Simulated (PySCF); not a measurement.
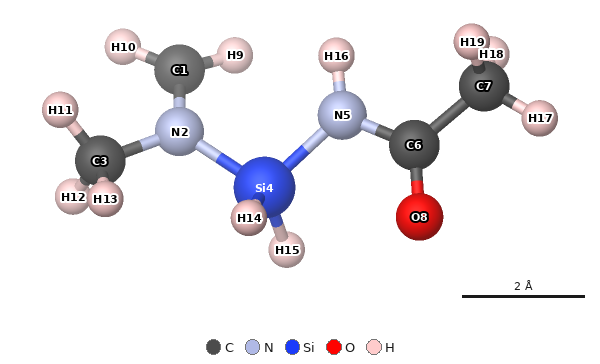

**Figure 1.** The structure (ball-and-stick view, seen at a tilt; atoms are numbered from 1 in the order of the input). Bond lengths as drawn: C–C 1.51 Å, C–H 1.07 to 1.09 Å, C–N 1.35 to 1.44 Å, C–O 1.22 Å, H–N 1.01 Å, H–Si 1.46 to 1.47 Å and N–Si 1.74 to 1.75 Å.

EPR calculation, with input and output: C4H11N2OSi

System: C4H11N2OSi, multiplicity 2.
Method: UKS B3LYP, pcH-1 on C H N O Si, non-relativistic, mean-field spin-orbit, GIAO (PySCF 2.14.0).

It belongs to a series of runs on one base structure; here: H removed from sp3 C.

Input file:
```
{"job": {"kind": "epr", "basis": "pcH-1"}, "charge": 0, "multiplicity": 2}
C     -2.050394     1.092003    -0.045941
N     -1.696820    -0.221740    -0.220781
C     -2.796200    -1.148434    -0.303691
Si    -0.105716    -0.760326    -0.664600
N      0.950386     0.319094     0.218975
C      2.258128     0.035437     0.069754
C      3.235129     0.896132     0.831765
O      2.580589    -0.888027    -0.652133
H     -1.319292     1.853130    -0.220986
H     -3.087735     1.347433     0.030662
H     -3.514837    -0.953404     0.494158
H     -3.313988    -1.056312    -1.263213
H     -2.429923    -2.166668    -0.210211
H      0.015262    -2.122061    -0.163552
H      0.190407    -0.596493    -2.091068
H      0.663348     1.064752     0.831185
H      4.252014     0.627401     0.561236
H      3.064069     1.947333     0.608824
H      3.095771     0.739999     1.900035
```

The first line tells a small driver script what to run in PySCF; the rest is the geometry in Å.

Launched with:
```bash
OMP_NUM_THREADS=1 python <driver script> task.json out
```

Output:
```
UKS, coarse grid
  cycle   1  E = -633.13655059  |g| = 6.72e-01
  cycle   2  E = -632.55929331  |g| = 1.37e+00
  cycle   3  E = -633.28848078  |g| = 2.35e-01
  cycle   4  E = -633.30942230  |g| = 7.77e-02
  cycle   5  E = -633.31160752  |g| = 2.32e-02
  cycle   6  E = -633.31182838  |g| = 6.31e-03
  cycle   7  E = -633.31184660  |g| = 1.36e-03
  cycle   8  E = -633.31184745  |g| = 1.13e-03
  cycle   9  E = -633.31184845  |g| = 3.22e-04
UKS, final grid
  cycle   1  E = -633.31180457  |g| = 5.15e-04
  cycle   2  E = -633.31180431  |g| = 9.95e-04
  cycle   3  E = -633.31180468  |g| = 1.06e-04
  cycle   4  E = -633.31180468  |g| = 2.93e-05
E = -633.31180468 Eh   <S^2> = 0.7533 (exact 0.7500)
g shifts (ppm)      1          2          3
  rmc          -159       -159       -159
  gc              3         49         39
  oz_so           6        795       1251
  total        -150        686       1132
hyperfine (MHz)  atom isotope    a_iso     a_fc   dipolar eigenvalues
    0   13C      81.49      81.56    -65.23    -64.81    130.05
    1   14N       9.74       9.77    -12.01    -11.34     23.35
    2   13C      -8.34      -8.34     -1.78     -0.73      2.51
    3  29Si       5.00       4.98     -3.56      1.35      2.21
    4   14N      -0.09      -0.09     -0.40     -0.01      0.41
    5   13C      -0.54      -0.54     -0.24     -0.17      0.41
    6   13C       0.32       0.32     -0.15     -0.12      0.27
    7   17O       0.04       0.04     -0.20     -0.02      0.23
    8    1H     -46.51     -46.53    -32.27      1.04     31.22
    9    1H     -49.89     -49.91    -32.34      1.46     30.88
   10    1H      21.13      21.13     -3.56     -3.38      6.94
   11    1H      26.81      26.81     -3.48     -2.57      6.04
   12    1H      -1.16      -1.16     -3.22     -2.55      5.77
   13    1H      -3.02      -3.02     -2.63     -1.59      4.22
   14    1H      23.71      23.71     -1.98     -1.82      3.80
   15    1H      -0.49      -0.49     -3.21     -2.22      5.43
   16    1H       0.01       0.01     -0.32     -0.30      0.62
   17    1H      -0.03      -0.03     -0.52     -0.49      1.01
   18    1H      -0.03      -0.03     -0.48     -0.45      0.93
```

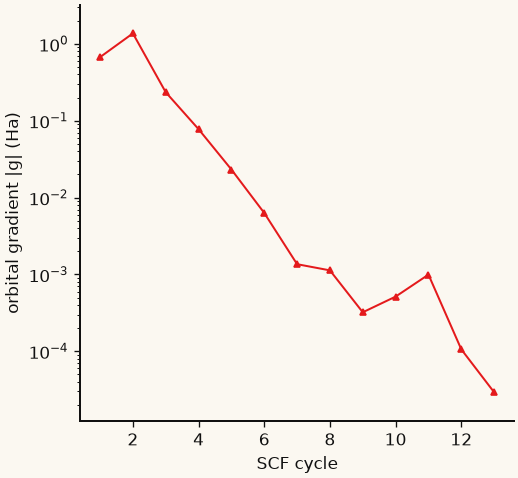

**Figure 2.** Convergence of the self-consistent field: orbital gradient |g| against the SCF cycle. All cycles printed in the log are drawn one after another.

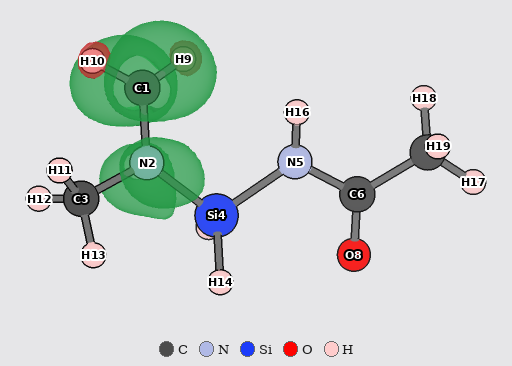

**Figure 3.** Isosurfaces of the spin density at +0.02 (green) and −0.02 e/Å³ (red), seen at a tilt. The unpaired spin (1 electron) lies mostly on C1 (about 0.6) and N2 (about 0.2), in electrons by Hirshfeld's partition.

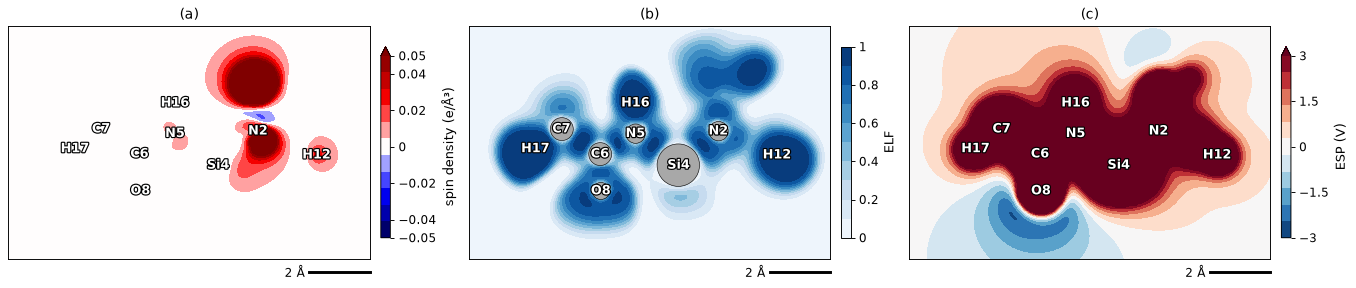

**Figure 4.** (a) spin density (α minus β); (b) ELF; (c) molecular electrostatic potential on the plane of atoms N5, C6 and C7. Grey discs, where drawn, cover atomic cores. C–O (1.22 Å): the ELF peaks at about 0.85 between the atoms; a double or triple bond. C–C (1.51 Å): the ELF peaks at about 0.95 between the atoms (a covalent bond). Si–N (1.74 Å): the ELF peaks at about 0.90 between the atoms, which marks a polar covalent bond. The unpaired spin (1 electron) lies mostly on C1 (about 0.6) and N2 (about 0.2), in electrons by Hirshfeld's partition.

Key numbers:

| quantity | value |
| --- | --- |
| outcome | converged |
| total energy | −633.311805 hartree |
| ⟨S²⟩ | 0.753 |
| isotropic g | 2.0029 |
| hardware | 1 CPU thread, shared host |
| wall time | 3.1 min |
| peak memory | 1.1 GiB |

Hardware: one thread of Arm Neoverse N1. The machine was shared with other jobs.
